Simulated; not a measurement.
**C$_{3}$FN$_{3}$Si: molecular dynamics (part 3 of 3)**

Continued. System: C$_{3}$FN$_{3}$Si, SMILES N#C[Si](F)(C#N)C#N. Method: RKS r2SCAN-d3bj/6-31G*. The geometry comes from this level: PBE0-D4/def2-TZVP.

Geometry of the input (Å):
```
N  2.2813  0.0272  1.7302
C  1.4741  0.0423  0.9100
Si 0.1846  0.0630  -0.3776
F  0.8384  0.3280  -1.7771
C  -1.0177  1.3797  -0.0007
N  -1.7789  2.2067  0.2464
C  -0.6727  -1.5450  -0.3933
N  -1.2171  -2.5590  -0.3936
```

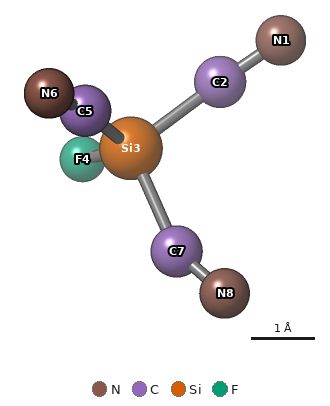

Fig. 1: The geometry at step 41 of the log (ball-and-stick view, seen at a tilt; atoms are numbered from 1 in the order of the input).

### Trajectory as extended XYZ, continued
```
8
Properties=species:S:1:pos:R:3:forces:R:3 step=31 time_fs=62.0 energy=-18168.21673 temperature=319.8
N     2.0161   -0.1206    1.8236    0.3961   0.1707  -0.3865
C     1.6117    0.0723    0.7406   -1.3969  -0.2826   0.7419
Si    0.2170    0.0837   -0.4860    0.6061   1.7482   0.0461
F     0.9942    0.2956   -1.8392   -0.0093   0.4497  -0.9266
C    -1.1024    1.3930   -0.1051   -1.5964   1.4024   2.2945
N    -1.8993    2.0694    0.5012    2.6858  -2.2379  -2.3279
C    -0.6388   -1.4652   -0.5769   -1.4274  -2.4600   1.7940
N    -1.1822   -2.3769   -0.0481    0.7420   1.2095  -1.2356
8
Properties=species:S:1:pos:R:3:forces:R:3 step=32 time_fs=64.0 energy=-18168.26179 temperature=374.1
N     2.0116   -0.1212    1.8337   -0.4069   0.5265  -2.5546
C     1.6101    0.0688    0.7256   -0.4286  -0.6254   3.0588
Si    0.2213    0.0880   -0.4902    0.1900   1.4377  -0.1084
F     1.0032    0.2929   -1.8460   -0.1314   0.4657  -0.8024
C    -1.1108    1.3918   -0.0787   -0.2508   0.3248   1.1893
N    -1.9023    2.0686    0.4952    1.4959  -1.2491  -1.3481
C    -0.6494   -1.4711   -0.5808   -0.6577  -1.1879   1.3097
N    -1.1779   -2.3714   -0.0409    0.1894   0.3078  -0.7443
8
Properties=species:S:1:pos:R:3:forces:R:3 step=33 time_fs=66.0 energy=-18168.26196 temperature=381.3
N     2.0059   -0.1204    1.8368   -0.5980   0.5880  -3.1027
C     1.6073    0.0632    0.7203   -0.1472  -0.6686   3.6562
Si    0.2259    0.0944   -0.4947   -0.2143   1.0283  -0.1962
F     1.0119    0.2912   -1.8545   -0.2689   0.4747  -0.6188
C    -1.1199    1.3917   -0.0483    2.0251  -1.5606  -0.4843
N    -1.9013    2.0643    0.4855   -0.6100   0.5412   0.1780
C    -0.6622   -1.4808   -0.5805    0.5995   0.9507   0.3249
N    -1.1730   -2.3651   -0.0357   -0.7861  -1.3537   0.2428
8
Properties=species:S:1:pos:R:3:forces:R:3 step=34 time_fs=68.0 energy=-18168.24940 temperature=381.8
N     1.9985   -0.1180    1.8313   -0.1294   0.3537  -1.8149
C     1.6039    0.0555    0.7268   -0.6383  -0.4093   2.2828
Si    0.2303    0.1022   -0.4994   -0.3706   0.6116  -0.1912
F     1.0201    0.2904   -1.8643   -0.4022   0.4817  -0.3907
C    -1.1227    1.3866   -0.0192    3.6155  -2.8548  -1.5902
N    -1.9019    2.0615    0.4763   -2.1229   1.8382   1.1524
C    -0.6731   -1.4876   -0.5792    1.4655   2.4428  -0.3875
N    -1.1703   -2.3624   -0.0298   -1.4176  -2.4639   0.9393
8
Properties=species:S:1:pos:R:3:forces:R:3 step=35 time_fs=70.0 energy=-18168.32652 temperature=472.3
N     1.9907   -0.1145    1.8208    0.8479  -0.0683   0.8610
C     1.5984    0.0464    0.7407   -1.6801   0.0450  -0.5524
Si    0.2342    0.1109   -0.5044   -0.2299   0.2187  -0.1551
F     1.0276    0.2906   -1.8749   -0.5182   0.4900  -0.1473
C    -1.1138    1.3722    0.0048    2.7954  -2.0442  -1.1939
N    -1.9084    2.0638    0.4701   -1.3913   1.1928   0.6761
C    -0.6794   -1.4865   -0.5791    1.2448   2.0235  -0.0720
N    -1.1715   -2.3666   -0.0212   -1.0687  -1.8574   0.5836
8
Properties=species:S:1:pos:R:3:forces:R:3 step=36 time_fs=72.0 energy=-18168.35721 temperature=518.3
N     1.9852   -0.1113    1.8126    1.7102  -0.3913   3.1324
C     1.5875    0.0373    0.7529   -2.5144   0.4013  -2.9290
Si    0.2377    0.1199   -0.5097    0.0331  -0.1573  -0.1887
F     1.0341    0.2918   -1.8860   -0.6147   0.4992   0.0779
C    -1.0958    1.3511    0.0253    0.3322   0.2073  -0.0189
N    -1.9188    2.0693    0.4658    0.8361  -0.7611  -0.5238
C    -0.6817   -1.4789   -0.5792    0.2930   0.2647   0.9655
N    -1.1756   -2.3759   -0.0110   -0.0756  -0.0630  -0.5155
8
Properties=species:S:1:pos:R:3:forces:R:3 step=37 time_fs=74.0 energy=-18168.32329 temperature=492.9
N     1.9844   -0.1090    1.8129    1.5604  -0.3209   2.6996
C     1.5684    0.0295    0.7558   -2.1414   0.3537  -2.4376
Si    0.2414    0.1288   -0.5153    0.1459  -0.5097  -0.3468
F     1.0393    0.2940   -1.8969   -0.6953   0.5068   0.2603
C    -1.0766    1.3305    0.0458   -1.7438   2.1052   0.7567
N    -1.9269    2.0729    0.4600    2.6381  -2.3427  -1.3060
C    -0.6831   -1.4704   -0.5762   -0.5196  -1.2762   1.8189
N    -1.1800   -2.3855   -0.0022    0.7557   1.4837  -1.4451
8
Properties=species:S:1:pos:R:3:forces:R:3 step=38 time_fs=76.0 energy=-18168.33596 temperature=515.2
N     1.9879   -0.1077    1.8208    0.4601   0.0107   0.0579
C     1.5422    0.0228    0.7508   -0.6449   0.0273   0.4221
Si    0.2453    0.1371   -0.5214   -0.0595  -0.8042  -0.5653
F     1.0432    0.2973   -1.9074   -0.7609   0.5100   0.3931
C    -1.0628    1.3166    0.0689   -2.3840   2.7160   0.7419
N    -1.9279    2.0699    0.4505    3.0993  -2.7441  -1.3378
C    -0.6861   -1.4659   -0.5674   -0.7011  -1.6718   1.9782
N    -1.1823   -2.3910    0.0028    0.9910   1.9560  -1.6900
8
Properties=species:S:1:pos:R:3:forces:R:3 step=39 time_fs=78.0 energy=-18168.38222 temperature=577.7
N     1.9927   -0.1063    1.8289   -0.6408   0.2633  -2.2897
C     1.5138    0.0161    0.7472    0.8721  -0.2305   3.0082
Si    0.2491    0.1443   -0.5283   -0.5104  -1.0137  -0.6752
F     1.0456    0.3016   -1.9172   -0.8069   0.5076   0.4820
C    -1.0567    1.3113    0.0945   -1.3260   1.8209  -0.0017
N    -1.9202    2.0594    0.4373    2.0196  -1.7983  -0.7169
C    -0.6915   -1.4668   -0.5520   -0.1758  -0.7454   1.3780
N    -1.1819   -2.3911    0.0031    0.5682   1.1962  -1.1847
8
Properties=species:S:1:pos:R:3:forces:R:3 step=40 time_fs=80.0 energy=-18168.38981 temperature=594.6
N     1.9957   -0.1042    1.8307   -1.0677   0.3009  -2.9477
C     1.4879    0.0086    0.7532    1.5526  -0.2651   3.7418
Si    0.2523    0.1501   -0.5362   -0.9301  -1.1516  -0.5202
F     1.0463    0.3071   -1.9261   -0.8259   0.4996   0.5351
C    -1.0548    1.3119    0.1204    1.1477  -0.3015  -1.1791
N    -1.9069    2.0437    0.4219   -0.3827   0.2787   0.2847
C    -0.6974   -1.4701   -0.5322    0.8130   1.0806   0.2788
N    -1.1799   -2.3880    0.0001   -0.3069  -0.4416  -0.1935
8
Properties=species:S:1:pos:R:3:forces:R:3 step=41 time_fs=82.0 energy=-18168.34745 temperature=562.4
N     1.9959   -0.1012    1.8244   -0.5659   0.1423  -1.6815
C     1.4668    0.0002    0.7713    1.0731  -0.0809   2.2979
Si    0.2542    0.1545   -0.5449   -1.0417  -1.2557  -0.0901
F     1.0453    0.3135   -1.9339   -0.8125   0.4860   0.5563
C    -1.0492    1.3115    0.1427    3.4477  -2.2445  -2.0995
N    -1.8946    2.0288    0.4073   -2.6678   2.2176   1.0521
C    -0.7008   -1.4700   -0.5112    1.6048   2.5673  -0.6309
N    -1.1788   -2.3860   -0.0034   -1.0377  -1.8320   0.5957
8
Properties=species:S:1:pos:R:3:forces:R:3 step=42 time_fs=84.0 energy=-18168.37257 temperature=596.2
N     1.9944   -0.0979    1.8133    0.7757  -0.1214   1.0122
C     1.4491   -0.0085    0.7970   -0.3682   0.2226  -0.7334
Si    0.2546    0.1571   -0.5538   -0.7749  -1.3430   0.4358
F     1.0427    0.3211   -1.9407   -0.7684   0.4662   0.5459
C    -1.0324    1.3038    0.1584    3.1248  -1.9413  -2.0650
N    -1.8895    2.0198    0.3954   -2.5137   2.0668   0.9654
C    -0.6991   -1.4615   -0.4921    1.4538   2.2743  -0.6437
N    -1.1805   -2.3891   -0.0053   -0.9292  -1.6242   0.4829
8
Properties=species:S:1:pos:R:3:forces:R:3 step=43 time_fs=86.0 energy=-18168.38752 temperature=620.6
N     1.9951   -0.0948    1.8050    2.0333  -0.3014   3.2440
C     1.4299   -0.0166    0.8206   -1.6548   0.4315  -3.2493
Si    0.2541    0.1579   -0.5622   -0.3062  -1.3872   0.8145
F     1.0385    0.3296   -1.9464   -0.7037   0.4385   0.5052
C    -1.0054    1.2898    0.1675    0.3696   0.3556  -1.3606
N    -1.8914    2.0165    0.3861   -0.1131   0.0799   0.3269
C    -0.6926   -1.4457   -0.4749    0.4386   0.3367   0.0506
N    -1.1848   -2.3968   -0.0059   -0.0637   0.0465  -0.3313
8
Properties=species:S:1:pos:R:3:forces:R:3 step=44 time_fs=88.0 energy=-18168.32840 temperature=564.0
N     2.0015   -0.0925    1.8056    1.7570  -0.2439   2.7065
C     1.4053   -0.0233    0.8338   -1.2232   0.3731  -2.7801
Si    0.2530    0.1568   -0.5695    0.0758  -1.3456   0.9377
F     1.0329    0.3391   -1.9512   -0.6329   0.4012   0.4410
C    -0.9769    1.2768    0.1724   -2.2965   2.4945  -0.7517
N    -1.8935    2.0134    0.3776    2.1482  -1.7151  -0.1646
C    -0.6846   -1.4286   -0.4575   -0.6370  -1.6962   0.6608
N    -1.1894   -2.4043   -0.0074    0.8085   1.7320  -1.0496
8
Properties=species:S:1:pos:R:3:forces:R:3 step=45 time_fs=90.0 energy=-18168.28468 temperature=520.0
N     2.0127   -0.0909    1.8136    0.0829  -0.0603   0.0887
C     1.3765   -0.0290    0.8383    0.7378   0.1648  -0.0413
Si    0.2521    0.1539   -0.5756    0.1751  -1.2066   0.9271
F     1.0258    0.3495   -1.9551   -0.5671   0.3540   0.3672
C    -0.9556    1.2718    0.1749   -3.3267   3.2374  -0.5905
N    -1.8898    2.0055    0.3686    2.9004  -2.2410  -0.2626
C    -0.6787   -1.4168   -0.4377   -1.1304  -2.5922   0.7229
N    -1.1917   -2.4072   -0.0118    1.1280   2.3438  -1.2114
8
Properties=species:S:1:pos:R:3:forces:R:3 step=46 time_fs=92.0 energy=-18168.28989 temperature=532.2
N     2.0243   -0.0894    1.8220   -1.4764   0.0612  -2.0949
C     1.3499   -0.0341    0.8426    2.5516   0.0216   2.2685
Si    0.2514    0.1492   -0.5805    0.0134  -1.0022   1.0162
F     1.0176    0.3607   -1.9583   -0.5108   0.2970   0.3017
C    -0.9449    1.2772    0.1754   -2.3195   2.3361  -0.9178
N    -1.8780    1.9913    0.3588    1.8321  -1.3355   0.0138
C    -0.6763   -1.4133   -0.4154   -0.8059  -1.9177   0.1913
N    -1.1909   -2.4035   -0.0197    0.7155   1.5396  -0.7788
8
Properties=species:S:1:pos:R:3:forces:R:3 step=47 time_fs=94.0 energy=-18168.28794 temperature=532.7
N     2.0319   -0.0878    1.8247   -1.9890   0.0707  -2.6371
C     1.3312   -0.0392    0.8543    3.1480   0.0172   2.7582
Si    0.2508    0.1431   -0.5840   -0.1889  -0.7799   1.3254
F     1.0082    0.3727   -1.9609   -0.4638   0.2289   0.2638
C    -0.9415    1.2901    0.1731    0.4738   0.0968  -1.6054
N    -1.8610    1.9733    0.3489   -0.8730   0.7517   0.5812
C    -0.6765   -1.4160   -0.3923    0.2041   0.0527  -0.7236
N    -1.1882   -2.3956   -0.0297   -0.3113  -0.4381   0.0375
8
Properties=species:S:1:pos:R:3:forces:R:3 step=48 time_fs=96.0 energy=-18168.22351 temperature=473.9
N     2.0341   -0.0859    1.8201   -1.2006  -0.0054  -1.4144
C     1.3225   -0.0443    0.8750    2.2601   0.1253   1.2679
Si    0.2498    0.1359   -0.5857   -0.1588  -0.5640   1.7378
F     0.9978    0.3852   -1.9629   -0.4248   0.1470   0.2684
C    -0.9366    1.3035    0.1655    3.2626  -2.0225  -2.2261
N    -1.8462    1.9572    0.3405   -3.6040   2.7360   1.1339
C    -0.6761   -1.4185   -0.3713    1.1962   1.9627  -1.4953
N    -1.1862   -2.3888   -0.0398   -1.3306  -2.3791   0.7279
8
Properties=species:S:1:pos:R:3:forces:R:3 step=49 time_fs=98.0 energy=-18168.23362 temperature=490.4
N     2.0330   -0.0840    1.8115    0.6648  -0.1168   1.0943
C     1.3210   -0.0491    0.9000    0.2248   0.2722  -1.5841
Si    0.2486    0.1278   -0.5850    0.2395  -0.3485   1.9801
F     0.9865    0.3981   -1.9645   -0.3930   0.0496   0.3193
C    -0.9211    1.3105    0.1506    2.9971  -1.8284  -2.1279
N    -1.8413    1.9485    0.3352   -3.4737   2.5962   1.1248
C    -0.6718   -1.4147   -0.3549    1.1443   1.8820  -1.5492
N    -1.1880   -2.3885   -0.0479   -1.4039  -2.5062   0.7426
8
Properties=species:S:1:pos:R:3:forces:R:3 step=50 time_fs=100.0 energy=-18168.26605 temperature=533.7
N     2.0337   -0.0825    1.8059    2.3162  -0.1850   3.1699
C     1.3202   -0.0530    0.9202   -1.5184   0.3550  -3.8706
Si    0.2478    0.1192   -0.5816    0.8744  -0.1152   1.8518
F     0.9742    0.4113   -1.9654   -0.3666  -0.0621   0.4040
C    -0.8957    1.3117    0.1288   -0.2283   0.4239  -1.2674
N    -1.8460    1.9470    0.3330   -0.5804   0.6089   0.5072
C    -0.6638   -1.4048   -0.3433   -0.0309  -0.2837  -0.9928
N    -1.1936   -2.3952   -0.0540   -0.4660  -0.7416   0.1979
```

### Summary

- outcome: finished
- mean temperature over the second half: 505 K
- trajectory: 50 steps, 100 fs
- ensemble: nvt_nose_hoover
- temperature in the input: 1000 K
- time step: 2 fs
- potential energy (last step): −18168.2661 eV
- mean-field energy (last step): −18168.1956 eV
- dispersion energy (last step): −0.0705 eV
- SCF solution under orbital rotations (last step): stable
- largest force (length of the vector) (last step): 4.173 eV/Å
- dipole moment (last step): 3.21 D
- hardware: 4 threads of Arm Neoverse V2, 23 GiB of memory available, shared host
- wall time: 1.8 min (CPU time 7.1 min)
- peak memory: 0.2 GiB

The program warns: the dispersion correction has no parameters fitted for this combination and takes those fitted for r2SCAN with other terms. So short a trajectory is not equilibrated. The mean temperature stays far from the 1000 K of the thermostat over the second half: the run isn't equilibrated.
